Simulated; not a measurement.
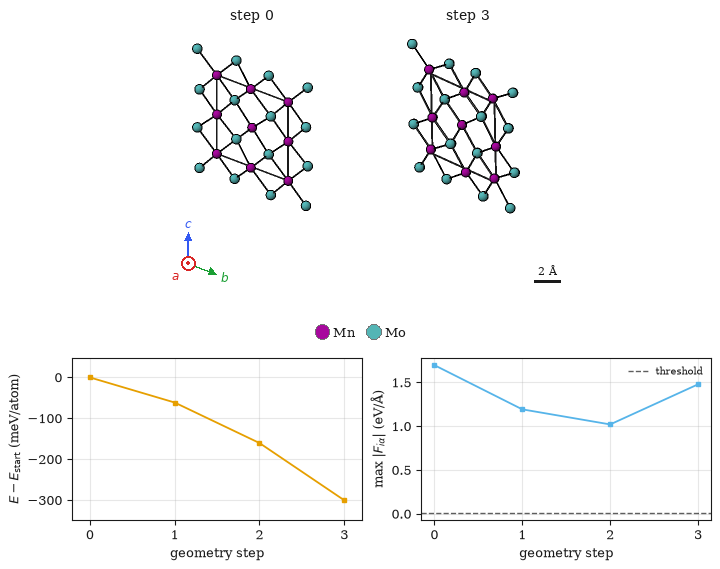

First and last geometry of a relaxation of a crystal of MnMo (built on the rock salt_225 type) (coarse preliminary run), with the history of the run. A ball-and-stick model of the cell of the calculation, seen along the a axis.

These are results of DFT PBE, scalar-relativistic, plane waves, PAW, not measurements. Set-up: plane-wave cutoff 420 eV; k-point mesh 8 × 4 × 4; occupations gaussian; smearing width 0.1 eV; collinear spin; cell and atoms relaxed; force threshold 0.015 eV/Å; at most 120 steps.

> Read the history and describe the run.

The run was cut off at its time limit before the relaxation converged, so the last structure is only a point on the way. The energy falls by 300 meV per atom in 3 geometry steps. Largest force component: 1.7 eV/Å at the start, 1.5 eV/Å at the end. Pressure: 3.28 GPa at the start and −0.46 GPa at the end. The atom that moves furthest relative to the cell is a Mn atom (0.41 Å along [−2 2 −1]). Largest moves by element: Mn 0.41 Å, Mo 0.35 Å. The drawn cell changes as follows: a 3.493 → 3.809 Å (+9.0 %), b 5.903 → 5.409 Å (−8.4 %), c 6.083 → 6.182 Å (+1.6 %), α 110.8° → 115.7°, β 90.2° → 90.6°, γ 89.4° → 89.9°; the volume changes by −2.2 %. Among the contacts that change: Mo–Mo 3.618 → 3.032 Å, Mo–Mo 3.569 → 3.065 Å, Mo–Mo 3.292 → 2.845 Å, Mo–Mo 3.361 → 2.982 Å. Among the angles between lasting bonds that change: Mo–Mn–Mo 178.3° → 153.4°, Mo–Mn–Mo 176.5° → 153.4°, Mn–Mo–Mn 175.2° → 152.2°. The space group stays P1 (No. 1). The run took 13 min on 1 thread of Intel(R) Xeon(R) 6975P-C (Granite Rapids) (shared host), peak memory 1.1 GiB.

```tsv
step	E − E(0), meV/atom	largest force component, eV/Å	pressure, GPa	volume, Å³/atom
0	0.00	1.6983	3.28	14.658
1	-61.32	1.1936	1.66	14.651
2	-160.27	1.0214	0.33	14.553
3	-300.16	1.4792	-0.46	14.340
```
